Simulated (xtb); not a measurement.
# Geometry relaxation of C₄H₆N₂Si (part 1 of 4)

C₄H₆N₂Si (Si(CN)2Me2), SMILES C[Si](C)(C#N)C#N, computed with GFN0-xTB (xtb 6.7.1).

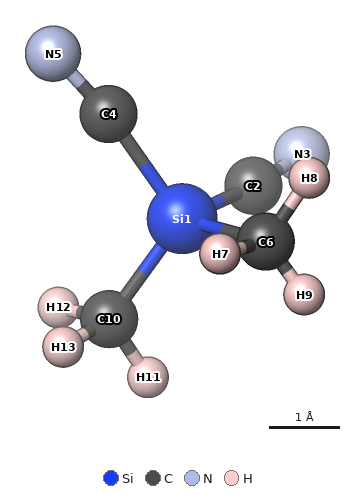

Figure 1. The input geometry (ball-and-stick view, seen at a tilt; atoms are numbered from 1 in the order of the input). Bond lengths as drawn: C–H 0.94 to 1.20 Å, C–N 1.20 to 1.27 Å and C–Si 1.80 to 1.97 Å.

The input (struc.xyz)
```
13
C4H6N2Si
Si     0.22197000    -0.01420000     0.18663000
C      0.28897000    -0.03127000     1.98858000
N      0.45172000     0.00198000     3.24363000
C      2.00890000     0.03275000    -0.34444000
N      3.11830000    -0.04394000    -0.78917000
C     -0.68482000     1.64536000    -0.36652000
H     -0.61631000     1.75712000    -1.55750000
H     -0.14520000     2.53683000     0.05649000
H     -1.60238000     1.69688000    -0.16658000
C     -0.59603000    -1.50827000    -0.46328000
H     -1.56211000    -1.69576000    -0.01281000
H     -0.07359000    -2.53578000    -0.12482000
H     -0.70786000    -1.67889000    -1.46840000
```

Machine: 1 thread of Intel Xeon @ 2.50GHz (Skylake/Cascade Lake), 189 GiB of memory available, shared host.

Launch command:
```bash
xtb struc.xyz --opt tight --gfn0 --parallel 1 > out.txt
```

Log
```
* xtb version 6.7.1
   ID    Z sym.   atoms
    1   14 Si     1
    2    6 C      2, 4, 6, 10
    3    7 N      3, 5
    4    1 H      7-9, 11-13

           -------------------------------------------------
          |                Calculation Setup                |
           -------------------------------------------------

          program call               : xtb struc.xyz --opt tight --gfn0 --parallel 1
          coordinate file            : struc.xyz
          omp threads                :                     1

########################################################################
[WARNING] Please study the warnings concerning your input carefully
-1- prog_main_parseArguments: The use of '--gfn0' is discouraged, please use '--gfn 0' next time
########################################################################

           -------------------------------------------------
          |                 G F N 0 - x T B                 |
           -------------------------------------------------

      * Hamiltonian:
        H0-scaling (s, p, d)           2.000000    2.486800    2.270000
        zeta-weighting                 1.000000
      * Dispersion:
        s8                             2.850000
        a1                             0.800000
        a2                             4.600000
        s9                             0.000000
      * Repulsion:
        kExp                           1.500000
        rExp                           1.000000
      * Coulomb:
        alpha                          0.000000
        third order                    atomic
        anisotropic                    false
      * Polar bond correction:
        rad-shift                      0.053700
        strength                      -0.012900
        en-exp                         3.484700
        en-scale                       0.509700

          ...................................................
          :                      SETUP                      :
          :.................................................:
          :  # basis functions                  46          :
          :  # atomic orbitals                  45          :
          :  # shells                           27          :
          :  # electrons                        36          :
          :  electronic temp.          300.0000000     K    :
          :  accuracy                    1.0000000          :
          :  -> integral cutoff          0.2500000E+02      :
          :  -> integral neglect         0.1000000E-07      :
          ...................................................
  Checking positiv definite overlap ...  done.

         #    Occupation            Energy/Eh            Energy/eV
      -------------------------------------------------------------
         1        2.0000           -0.7172698             -19.5179
       ...           ...                  ...                  ...
        12        2.0000           -0.4923377             -13.3972
        13        2.0000           -0.4915593             -13.3760
        14        2.0000           -0.4825143             -13.1299
        15        2.0000           -0.4823559             -13.1256
        16        2.0000           -0.4566598             -12.4263
        17        2.0000           -0.4510689             -12.2742
        18        2.0000           -0.4389016             -11.9431 (HOMO)
        19                         -0.3173055              -8.6343 (LUMO)
        20                         -0.3093376              -8.4175
        21                         -0.2867760              -7.8036
        22                         -0.2806863              -7.6379
        23                         -0.1918676              -5.2210
       ...                                ...                  ...
        45                          0.7613823              20.7183
      -------------------------------------------------------------
                  HL-Gap            0.1215960 Eh            3.3088 eV
             Fermi-level            0.0000000 Eh            0.0000 eV

 EHT (total)                   0 d,  0 h,  0 min,  0.008 sec
 EHT setup                      ...        0 min,  0.000 sec (  2.136%)
 Coordination number            ...        0 min,  0.000 sec (  0.840%)
 EEQ model density              ...        0 min,  0.000 sec (  1.446%)
 D4 Dispersion                  ...        0 min,  0.000 sec (  4.019%)
 Integral evaluation            ...        0 min,  0.003 sec ( 31.942%)
 Cholesky factorization         ...        0 min,  0.000 sec (  1.708%)
 Zeroth order Hamiltonian       ...        0 min,  0.001 sec ( 12.776%)
 Gradient calculation           ...        0 min,  0.003 sec ( 41.389%)

         :::::::::::::::::::::::::::::::::::::::::::::::::::::
         ::                     SUMMARY                     ::
         :::::::::::::::::::::::::::::::::::::::::::::::::::::
         :: total energy             -19.337966642741 Eh    ::
         :: gradient norm              0.384091001327 Eh/a0 ::
         :: HOMO-LUMO gap              3.308796406161 eV    ::
         ::.................................................::
         :: H0 energy                -19.470439357946 Eh    ::
         :: repulsion energy           0.312396222815 Eh    ::
         :: electrostat energy        -0.150777298779 Eh    ::
         :: -> Gsolv                   0.000000000000 Eh    ::
         ::    -> Gsasa                0.000000000000 Eh    ::
         ::    -> Gshift               0.000000000000 Eh    ::
         :: dispersion energy         -0.004120432990 Eh    ::
         :: short-range corr.         -0.025025775840 Eh    ::
         :: add. restraining           0.000000000000 Eh    ::
         :: total charge               0.000000000000 e     ::
         :::::::::::::::::::::::::::::::::::::::::::::::::::::

      -----------------------------------------------------------
     |                   =====================                   |
     |                        A N C O P T                        |
     |                   =====================                   |
     |               Approximate Normal Coordinate               |
     |                Rational Function Optimizer                |
      -----------------------------------------------------------
      -----------------------------------------------------------
     |                   =====================                   |
     |                        A N C O P T                        |
     |                   =====================                   |
     |               Approximate Normal Coordinate               |
     |                Rational Function Optimizer                |
      -----------------------------------------------------------

          ...................................................
          :                      SETUP                      :
          :.................................................:
          :   optimization level             tight          :
          :   max. optcycles                   200          :
          :   ANC micro-cycles                  20          :
          :   degrees of freedom                33          :
          :.................................................:
          :   RF solver                   davidson          :
          :   write xtbopt.log                true          :
          :   linear?                        false          :
          :   energy convergence         0.1000000E-05 Eh   :
          :   grad. convergence          0.8000000E-03 Eh/α :
          :   maxmium RF displ.          1.0000000          :
          :   Hlow (freq-cutoff)         0.1000000E-01      :
          :   Hmax (freq-cutoff)         5.0000000          :
          :   S6 in model hess.         20.0000000          :
          ...................................................

generating ANC from exact Hessian ...
Using Lindh-Hessian (1995)
 Shifting diagonal of input Hessian by    9.9434674276652757E-003
 Lowest  eigenvalues of input Hessian
    0.000000    0.000000    0.000000    0.000000    0.000000    0.000000
    0.010000    0.010104    0.013827    0.014512    0.015557    0.016268
    0.018916    0.021270    0.026433    0.030571    0.038830    0.049164
 Highest eigenvalues
    0.931811    1.121496    1.298518    1.463475    1.919832    2.127996

........................................................................
.............................. CYCLE    1 ..............................
........................................................................
     Diagonalization            ...        0 min,  0.002 sec
 * total energy  :   -19.3379666 Eh     change        0.0000000E+00 Eh
   gradient norm :     0.3840910 Eh/α   predicted     0.0000000E+00 (   0.00%)
   displ. norm   :     0.2973760 α      lambda       -0.9504372E-01
   maximum displ.:     0.1551371 α      in ANC's #31, #32, #16, ...

........................................................................
.............................. CYCLE    2 ..............................
........................................................................
     Diagonalization            ...        0 min,  0.001 sec
 * total energy  :   -19.3959224 Eh     change       -0.5795575E-01 Eh
   gradient norm :     0.0863817 Eh/α   predicted    -0.5172435E-01 ( -10.75%)
   displ. norm   :     0.2483774 α      lambda       -0.1220329E-01
   maximum displ.:     0.1339188 α      in ANC's #11, #16, #15, ...

........................................................................
.............................. CYCLE    3 ..............................
........................................................................
     Diagonalization            ...        0 min,  0.001 sec
 * total energy  :   -19.4027473 Eh     change       -0.6824885E-02 Eh
   gradient norm :     0.0327905 Eh/α   predicted    -0.6478069E-02 (  -5.08%)
   displ. norm   :     0.1384820 α      lambda       -0.1692562E-02
   maximum displ.:     0.0775046 α      in ANC's #11, #9, #16, ...

........................................................................
.............................. CYCLE    4 ..............................
........................................................................
     Diagonalization            ...        0 min,  0.001 sec
 * total energy  :   -19.4036257 Eh     change       -0.8783998E-03 Eh
   gradient norm :     0.0105504 Eh/α   predicted    -0.8625097E-03 (  -1.81%)
   displ. norm   :     0.0714032 α      lambda       -0.2277808E-03
   maximum displ.:     0.0468937 α      in ANC's #1, #10, #6, ...

........................................................................
.............................. CYCLE    5 ..............................
........................................................................
     Diagonalization            ...        0 min,  0.001 sec
 * total energy  :   -19.4037690 Eh     change       -0.1433660E-03 Eh
   gradient norm :     0.0059274 Eh/α   predicted    -0.1144692E-03 ( -20.16%)
   displ. norm   :     0.0856588 α      lambda       -0.2123068E-03
   maximum displ.:     0.0379614 α      in ANC's #9, #20, #2, ...

........................................................................
.............................. CYCLE    6 ..............................
........................................................................
     Diagonalization            ...        0 min,  0.001 sec
 * total energy  :   -19.4038867 Eh     change       -0.1177072E-03 Eh
   gradient norm :     0.0051102 Eh/α   predicted    -0.1069327E-03 (  -9.15%)
   displ. norm   :     0.0683363 α      lambda       -0.9453644E-04
   maximum displ.:     0.0363517 α      in ANC's #1, #20, #8, ...

........................................................................
.............................. CYCLE    7 ..............................
........................................................................
     Diagonalization            ...        0 min,  0.001 sec
 * total energy  :   -19.4039493 Eh     change       -0.6251789E-04 Eh
   gradient norm :     0.0032907 Eh/α   predicted    -0.4748838E-04 ( -24.04%)
   displ. norm   :     0.0499749 α      lambda       -0.4183835E-04
   maximum displ.:     0.0214843 α      in ANC's #1, #3, #9, ...
```

Timing: the xtb run behind this (13 atoms in its input) took 0.3 s of wall time on one thread of Intel Xeon at 2.5 GHz (Skylake/Cascade Lake). The machine was shared with other jobs, which can slow a run.
